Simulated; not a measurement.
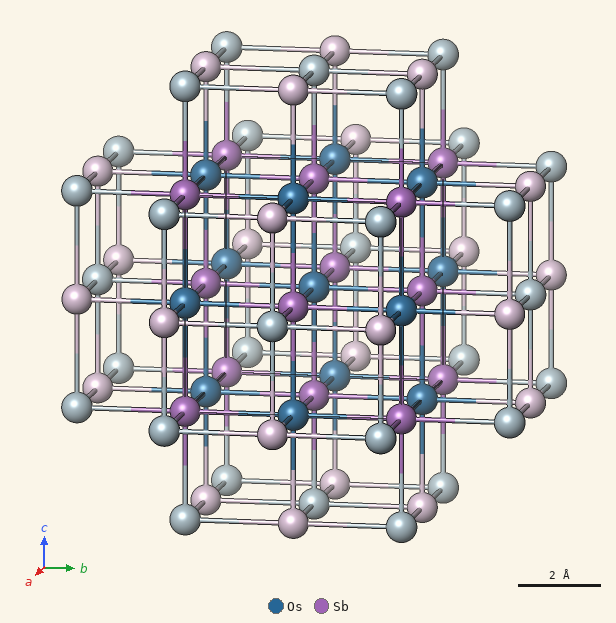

An orthographic ball-and-stick view of the structure, slightly off an axis. The parallelepiped is the conventional unit cell. The first bonded neighbours in the surrounding cells are also shown, in fainter colours.

SbOs, rock salt (NaCl type), space group Fm-3m (No. 225), a = 5.427 Å, b = 5.427 Å, c = 5.427 Å, α = 90.00°, β = 90.00°, γ = 90.00°. The structure comes from a structure type filled with these elements by a generator (whether the compound takes this form wasn't checked). Earlier steps of the study, as a rule a relaxation of our own, may have changed the cell and positions, so they can lie some per cent off the listed ones. It was run through an electronic-structure code as a DFT input.

This one geometry was computed with an electronic-structure code (DFT, plane waves, PAW) at five levels of theory: PBE, r2SCAN, LDA, PBE with spin-orbit coupling and PBEsol.

Question: Which level gives the highest pressure at this volume, and what does that say about its equilibrium volume?

Answer: Highest: PBE with spin-orbit coupling (1.5 GPa), which points to the largest equilibrium volume. Lowest, with the smallest volume: LDA (-8.8 GPa). Levels within 0.5 GPa of each other can't be told apart.

Question: How does the band gap change with the level of theory?

Answer: All levels give a metal.

Question: Collect the results in a table.

Answer:
| level | cutoff (eV) | k-mesh of the run's cell | gap (eV) | pressure (GPa) |
| --- | --- | --- | --- | --- |
| PBE | 420 | 12×12×12 | metal | -0.1 |
| r2SCAN | 500 | 12×12×12 | metal | -3.4 |
| LDA | 420 | 12×12×12 | metal | -8.8 |
| PBE with spin-orbit coupling | 420 | 12×12×12 | metal | 1.5 |
| PBEsol | 420 | 12×12×12 | metal | -5.9 |

Gaps are taken on the k-mesh, the band path or extra points of each run.

Wall time of the runs with 2 atoms in the input: LDA single point, 3.1 s; PBEsol single point, 3.1 s; r2SCAN single point, 7.5 s; PBE single point, 20 s; PBE single point with spin-orbit coupling, 24 s. They ran on 2 threads of Arm Neoverse N1. Launch command: `dft run input.yaml --threads 2 --pin off --max-ram 2662MiB --backend cpu --events-out ev --progress --plain --runs-dir out`. Each time covers all that its run computed. The hosts were shared, and the program was a development build.
